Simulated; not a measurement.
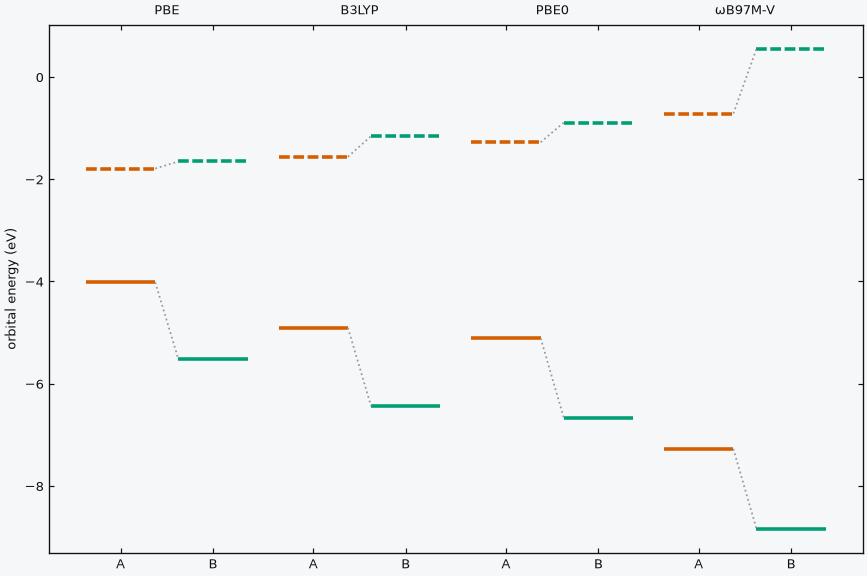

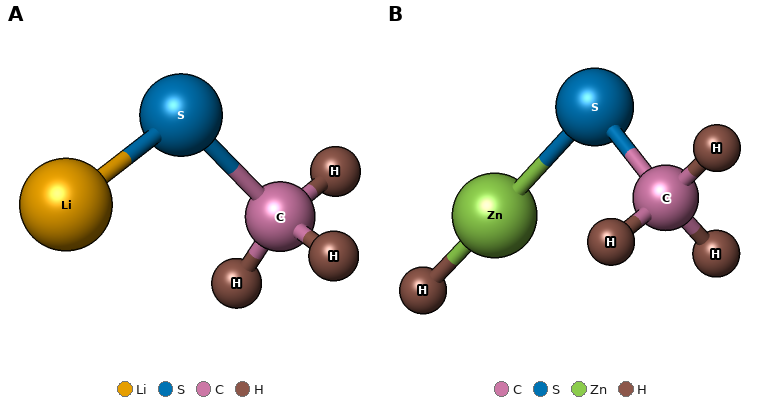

One change: A, CH₃LiS (SMILES [Li][S]C), becomes B, CH₄SZn (SMILES C[S][ZnH]). Li on S is replaced by ZnH. HOMO (solid) and LUMO (dashed) computed in def2-TZVPP at PBE0-D4/def2-TZVP geometries, both minima by their frequencies, gas phase. Empty levels above zero depend strongly on the basis.

What does the change do to HOMO and LUMO?

Answer. PBE: the HOMO falls by 1.51 eV, the LUMO rises by 0.14 eV, and the separation goes from 2.23 to 3.87 eV. B3LYP: the HOMO falls by 1.53 eV, the LUMO rises by 0.40 eV, and the separation goes from 3.35 to 5.28 eV. PBE0: the HOMO falls by 1.56 eV, the LUMO rises by 0.39 eV, and the separation goes from 3.83 to 5.78 eV. ωB97M-V: the HOMO falls by 1.57 eV, the LUMO rises by 1.27 eV, and the separation goes from 6.56 to 9.39 eV.

Do the functionals agree on the effect?

Answer. They agree on the direction for both levels; the HOMO shift lies between −1.57 and −1.51 eV and the LUMO shift between 0.14 and 1.27 eV, while the separations themselves differ by up to 5.5 eV between functionals.
